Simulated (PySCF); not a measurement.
SiH₄O₄: NMR shielding calculation

- system: SiH₄O₄, SMILES O[Si](O)(O)O
- method: GIAO PBE0/pcSseg-1 NMR shielding, non-relativistic, gas phase (PySCF 2.14.0)

The geometry comes from this level: GFN2-xTB, MD frame at 5700 fs, 250 K. Figures and captions count atoms from 1; the log counts them from 0 in places.

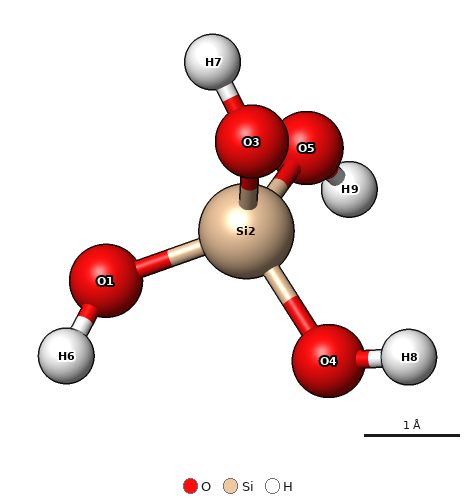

**Figure 1.** The input geometry (ball-and-stick view, seen at a tilt; atoms are numbered from 1 in the order of the input).

**Input file**
```
{"job": {"kind": "nmr", "xc": "PBE0", "basis": "pcSseg-1", "pop": false}, "charge": 0, "multiplicity": 1}
O     -0.074839    -2.623305    -0.394497
Si     0.146155    -1.039354    -0.608104
O      1.230737    -0.667809    -1.678961
O     -1.323755    -0.472559    -1.076590
O      0.659338    -0.334687     0.733575
H     -0.671989    -3.166606    -0.970808
H      2.133857    -0.885680    -1.578186
H     -1.409387     0.393886    -1.473376
H      0.022066    -0.058135     1.416326
```

The first line tells a small driver script what to run in PySCF; the rest is the geometry in Å.

Machine: 1 CPU thread, shared host.

Run as:
```bash
OMP_NUM_THREADS=1 python <driver script> task.json out
```

**Output**
```
coarse grid: 8448 points
cycle   1  E = -592.1663411739  dE =  9.172e-01  |g| = 1.268e+00  |ddm| = 2.794e+00
cycle   2  E = -591.9795852955  dE =  1.868e-01  |g| = 1.646e+00  |ddm| = 1.502e+00
cycle   3  E = -592.4379887448  dE = -4.584e-01  |g| = 4.781e-02  |ddm| = 8.932e-01
cycle   4  E = -592.4382950005  dE = -3.063e-04  |g| = 2.422e-02  |ddm| = 3.866e-02
cycle   5  E = -592.4383829647  dE = -8.796e-05  |g| = 8.605e-03  |ddm| = 1.701e-02
cycle   6  E = -592.4383949223  dE = -1.196e-05  |g| = 1.251e-03  |ddm| = 4.926e-03
cycle   7  E = -592.4383952053  dE = -2.830e-07  |g| = 2.400e-04  |ddm| = 1.196e-03
final grid: 78248 points
cycle   8  E = -592.5067343774  dE = -2.318e-05  |g| = 8.551e-03  |ddm| = 1.195e-02
cycle   9  E = -592.5067266422  dE =  7.735e-06  |g| = 1.095e-02  |ddm| = 9.563e-03
cycle  10  E = -592.5067456426  dE = -1.900e-05  |g| = 2.372e-04  |ddm| = 5.397e-03
cycle  11  E = -592.5067456501  dE = -7.460e-09  |g| = 1.404e-04  |ddm| = 2.459e-04
cycle  12  E = -592.5067456532  dE = -3.150e-09  |g| = 3.801e-05  |ddm| = 9.843e-05
cycle  13  E = -592.5067456535  dE = -2.326e-10  |g| = 7.275e-06  |ddm| = 2.674e-05
```

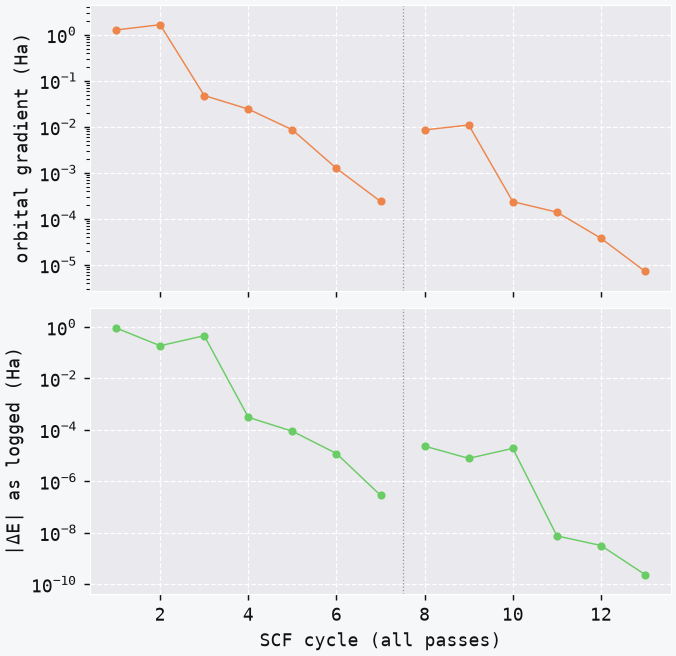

**Figure 2.** Convergence of the self-consistent field: orbital gradient and size of the energy change against the SCF cycle. The dotted line marks the change from a coarse to the final integration grid. The first 7 cycles use a coarse grid, the final grid takes over at cycle 8, and the field converges after 13 cycles in all.

```
converged SCF energy = -592.5067456535

GIAO shielding tensors (ppm)
atom      isotropic    diamagn.    paramagn.     s11        s22        s33       span
  0 O      287.404     387.562    -100.157    260.532    273.228    328.453     67.922
  1 Si     428.051     881.450    -453.400    415.180    431.557    437.415     22.234
  2 O      300.608     387.920     -87.312    276.421    289.408    335.994     59.573
  3 O      296.977     391.052     -94.075    276.238    277.416    337.278     61.040
  4 O      287.333     391.751    -104.418    263.534    270.001    328.463     64.929
  5 H       28.257      27.915       0.343     20.567     22.787     41.419     20.852
  6 H       30.233      31.770      -1.538     22.056     23.781     44.861     22.805
  7 H       29.943      32.857      -2.914     21.948     23.764     44.117     22.169
  8 H       29.142      31.896      -2.753     21.402     23.302     42.722     21.320
```

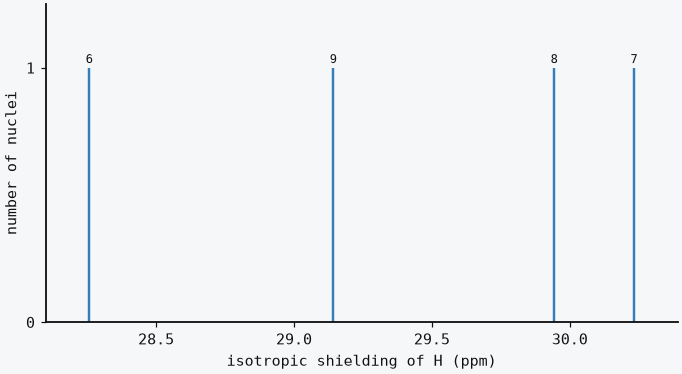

**Figure 3.** Isotropic shieldings of the hydrogen nuclei in this fixed geometry, labelled by atom number; shielding grows to the right, so chemical shift grows to the left. The least shielded is H6 (28.3 ppm), the most shielded H7 (30.2 ppm).

**Summary**

- outcome: converged
- total energy: −592.506746 hartree
- HOMO: −8.77 eV
- LUMO: 0.74 eV
- dipole moment: 0.76 D
- isotropic shielding, O: 287.3 to 300.6 ppm
- isotropic shielding, Si: 428.1 ppm
- isotropic shielding, H: 28.3 to 30.2 ppm
- wall time: 5.8 s
- peak memory: 0.53 GiB

Hardware used: one thread of AMD EPYC 7B13. The machine was shared with other jobs.
